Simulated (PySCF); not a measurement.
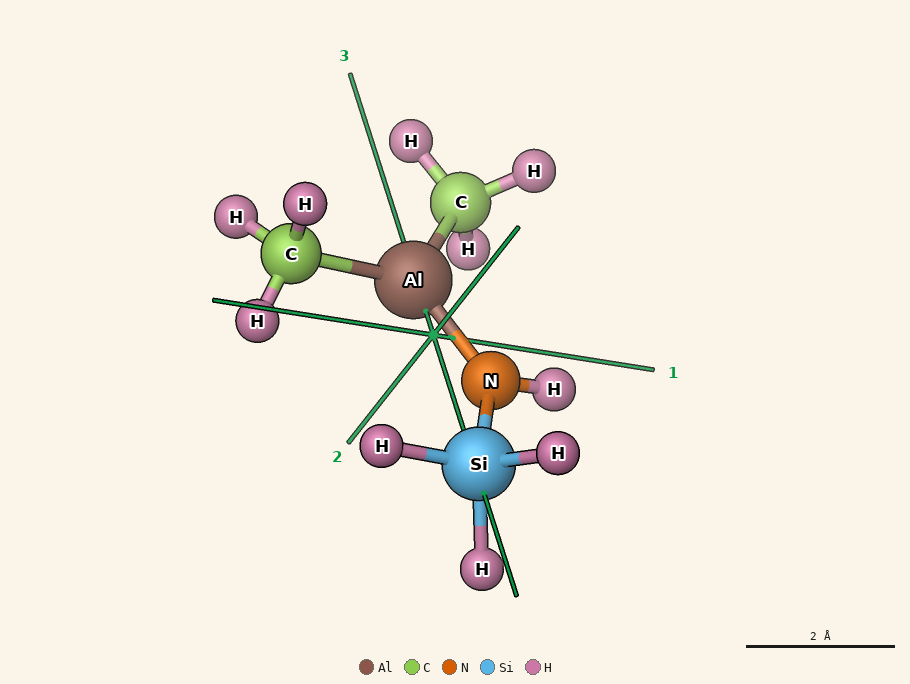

The three principal axes of inertia are drawn and numbered. Distant atoms are faded towards the background colour. The computed structure is the end point of a PBE0-D3(BJ)/def2-SVP optimisation. No frequency run is at hand to confirm it as a minimum. Masses are those of the most abundant isotopes; constants are for the rigid equilibrium geometry.

**Which line is the a axis (least moment of inertia), which b and which c?**

a is line 3, b is line 1, c is line 2; the moments are 108, 323, 419 u Å².

**What kind of rotor is it, and what are its rotational constants in cm⁻¹?**

An asymmetric top (C1): A = 0.156, B = 0.0522, C = 0.0403 cm⁻¹. Ray's parameter κ is −0.79, nearer the prolate limit.

Cost: the PBE0-D3(BJ)/def2-SVP geometry optimisation behind this (15 atoms in its input) took 34 s on one thread of Intel Xeon 6975P-C, with a peak memory of 0.46 GiB. The host was shared, so the time is rough.
